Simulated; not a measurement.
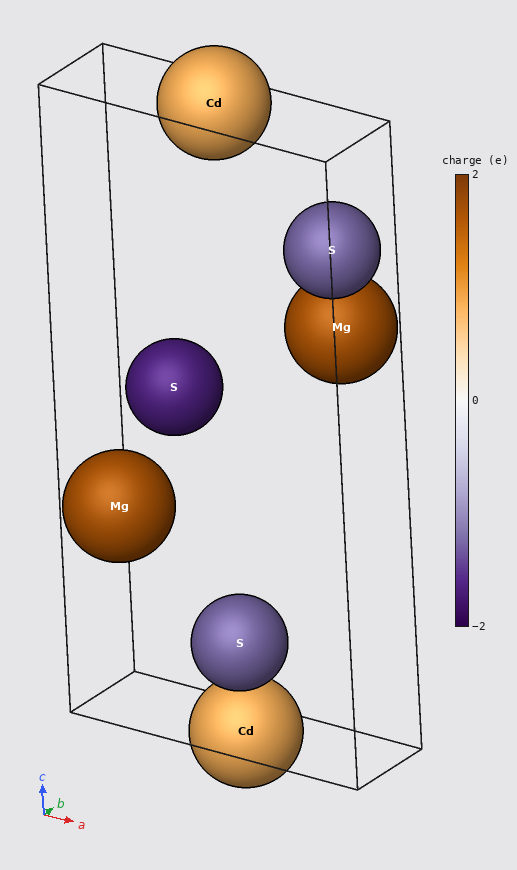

Structure drawing (spheres-only), viewed slightly off an axis. Atoms at the boundary of the cell (the run's own, in a reduced setting) (the box) are drawn once for each face, edge or corner they touch. The atoms of this Mg$_{2}$CdS$_{3}$ cell are coloured by their Bader charge.

Theory: DFT PBE, scalar-relativistic, plane waves, PAW. Numerical settings: an energy cutoff of 420 eV, k-points about 0.22 Å⁻¹ apart, Gaussian smearing of 0.02 eV, no spin polarisation.

> Which atoms are positive and which negative?

Most positive: Mg; most negative: S. Charges: about Mg +1.6 e; Cd +0.8 e; S -1.6 to -1.2 e.

It goes back to a structure type filled with these elements by a generator (whether the compound takes this form wasn't checked). Earlier steps of the study, as a rule a relaxation of our own, may have changed the cell and positions, so they can lie some per cent off the listed ones. It was run through an electronic-structure code as a DFT input.

Time and hardware: the PBE single point behind this (6 atoms in its input) took 7 min of wall time on one thread of AMD EPYC 7R43 (Zen 3), with a peak memory of 1.2 GiB. The host was shared with other jobs. The program was a development build.
